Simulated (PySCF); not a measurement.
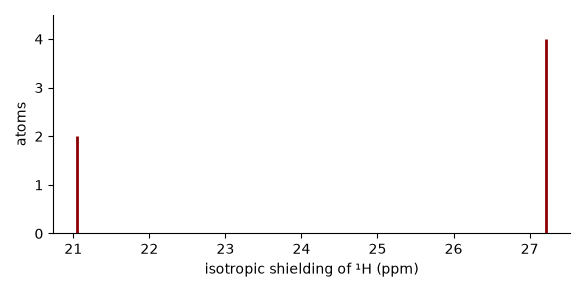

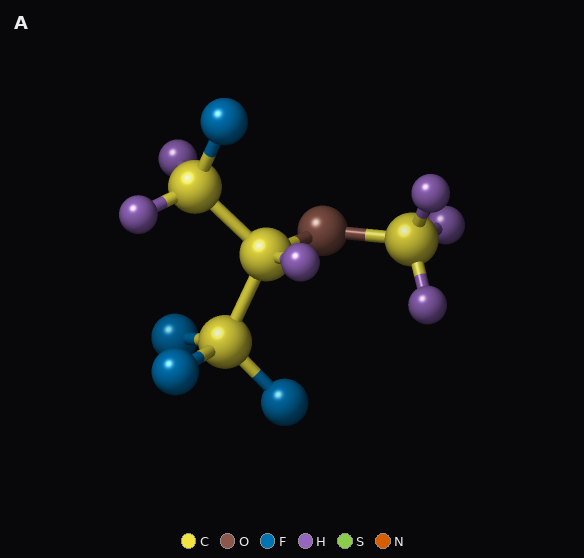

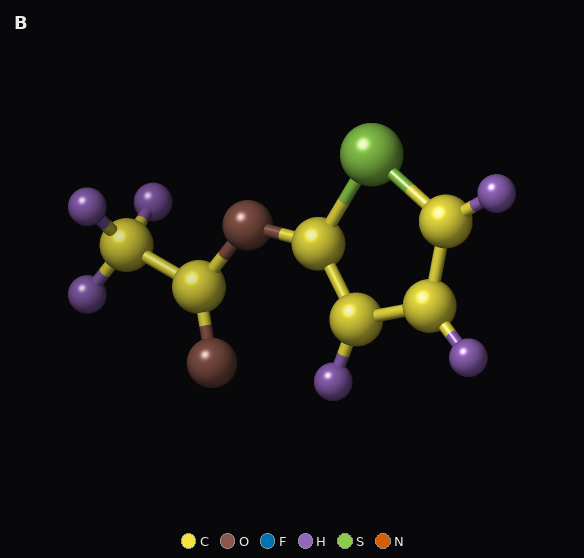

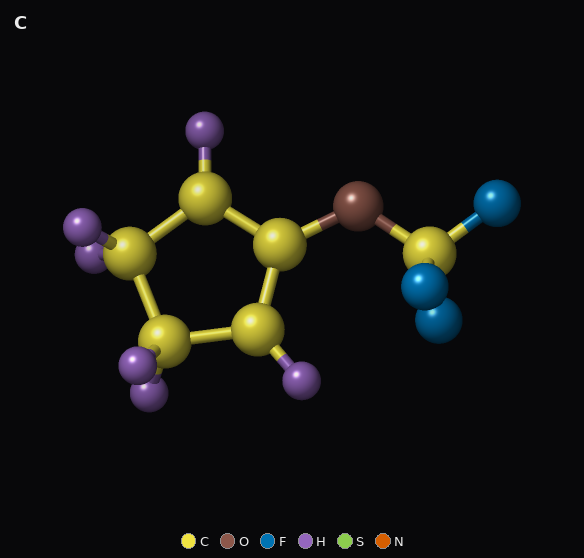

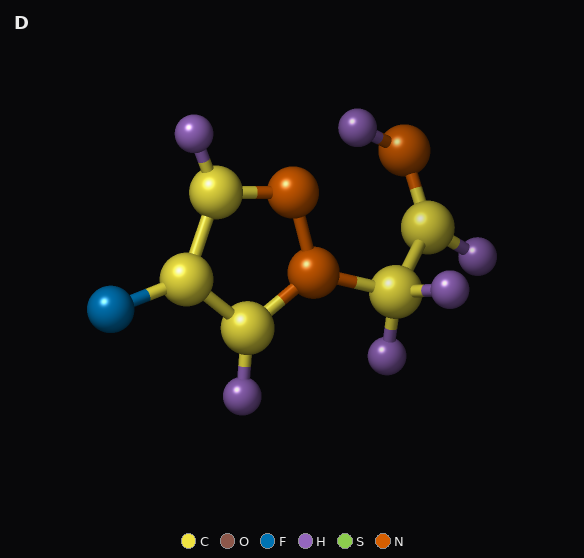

The sticks are computed shieldings of one of the molecules, for one fixed geometry (GFN2-xTB) with near-equal lines merged to their mean. Low shielding means a high chemical shift. Method: GIAO PBE0/pcSseg-1 NMR shielding, non-relativistic, gas phase (PySCF 2.14.0).

Which molecule gives this pattern?

Answer. C, `FC(F)(F)OC1=CCC[CH+]1`. Its 6 H atoms give lines at 21.04 (2 atoms), 27.22 (4 atoms) ppm.

Timing: 4 timed runs behind this (PBE0/pcSseg-1 NMR shielding; inputs of 15 to 16 atoms) needed 58 to 93 s of wall time each, on one thread (processor not recorded).
